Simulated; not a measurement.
```
CELL_PARAMETERS angstrom
4.56384 0.00000 0.00000
0.00000 4.56384 0.00000
0.00000 0.00000 4.56384
ATOMIC_POSITIONS crystal
Sc 0.50000 0.50000 0.50000
V 0.00000 0.00000 0.00000
S 0.50000 0.00000 0.00000
S 0.00000 0.50000 0.00000
S 0.00000 0.00000 0.50000
```

Space group Pm-3m; a structure generated by program, which may or may not match a known phase; spin-polarised.

Theory: DFT PBE, scalar-relativistic, plane waves, PAW.

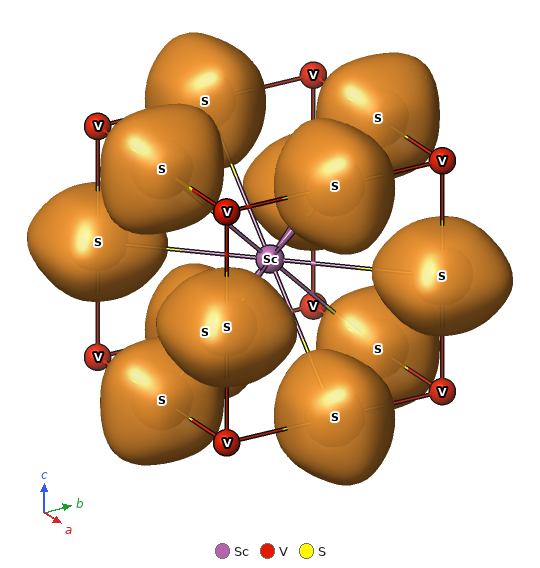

ScVS3. Isosurface of the ELF at 0.7 (orange), seen at an oblique angle. Core shells and regions of very low density are left out. Sticks mark near contacts.

In a PAW calculation such maps are meaningful between the atoms, not at the nuclei.

**What do the ELF domains correspond to?**

The ELF exceeds this value in three regions wrapped around S (the valence shell of each), counted in one cell of 5 atoms. Regions shared between cells count once.

Values along some short contacts:
V–S (2.28 Å): the ELF peaks at about 0.85 in the valence shell of S, 0.8 Å from its nucleus, and is about 0.45 at the midpoint. Sc–S (3.23 Å): the ELF peaks at about 0.85 in the valence shell of S, 0.8 Å from its nucleus, and drops to about 0.05 between the two atoms (no localised pair shows between them).

**Which magnetic arrangement did the calculation end in?**

Parallel moments, as they must be, since the calculation's own cell holds one magnetic site; site moments V: +0.8 μB in one cell of 5 atoms, with smaller moments on Sc (up to +0.29 μB).

Cost: the PBE cell relaxation behind this (5 atoms in its input) needed 2.4 min of wall time on one thread of Arm Neoverse N1, with a peak memory of 0.49 GiB. Command: `dft run input.yaml --threads 1 --pin off --max-ram 2048MiB --backend cpu --events-out ev --progress --plain --runs-dir out`. The host was shared, so the time is rough. The program was a development build.
